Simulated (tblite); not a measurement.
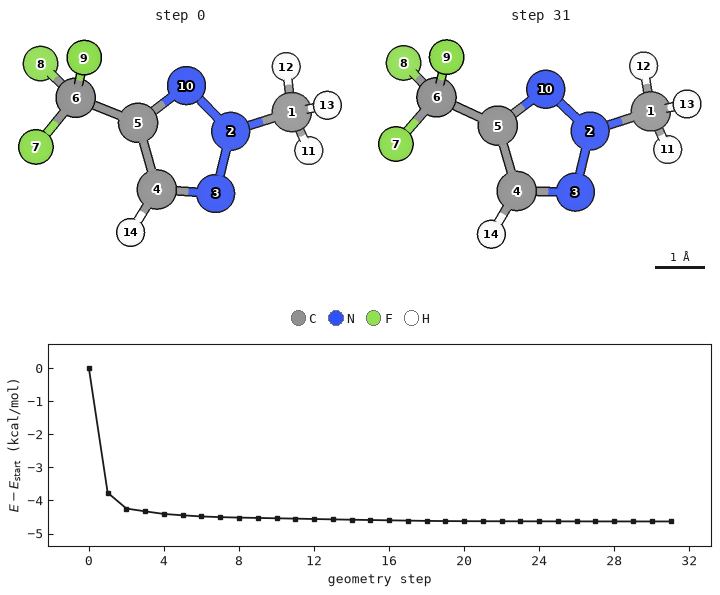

First and last geometry of a relaxation of C4H4F3N3, with the history of the run. Style: ball-and-stick. Shown at a tilt.

Level of theory: tblite 0.8.0, GFN2-xTB geometry optimisation, gas phase. 

> What do the curves and the structures tell?

It converged. N10 moves most after the best rigid fit: 0.078 Å. Largest moves by element: N 0.078 Å, F 0.066 Å, H 0.064 Å, C 0.058 Å. Some distances before and after: N2–N10 1.358 → 1.303 Å, N2–N3 1.335 → 1.308 Å, C6–F7 1.369 → 1.343 Å, C4–C5 1.425 → 1.400 Å. Among the angles between lasting bonds that change: C4–C5–C6 126.3° → 129.4°, N2–N10–C5 101.6° → 104.5°, C6–C5–N10 125.1° → 122.7°. The energy falls by 4.64 kcal/mol in 31 geometry steps.

```csv
step,"E − E(0), kcal/mol"
0,0.00
1,-3.77
2,-4.24
3,-4.33
4,-4.41
5,-4.45
6,-4.48
7,-4.50
8,-4.52
9,-4.53
10,-4.54
11,-4.55
12,-4.56
13,-4.57
14,-4.58
16,-4.60
17,-4.61
18,-4.62
19,-4.62
20,-4.63
21,-4.63
22,-4.63
23,-4.63
24,-4.63
25,-4.63
27,-4.63
28,-4.63
29,-4.64
30,-4.64
31,-4.64
```
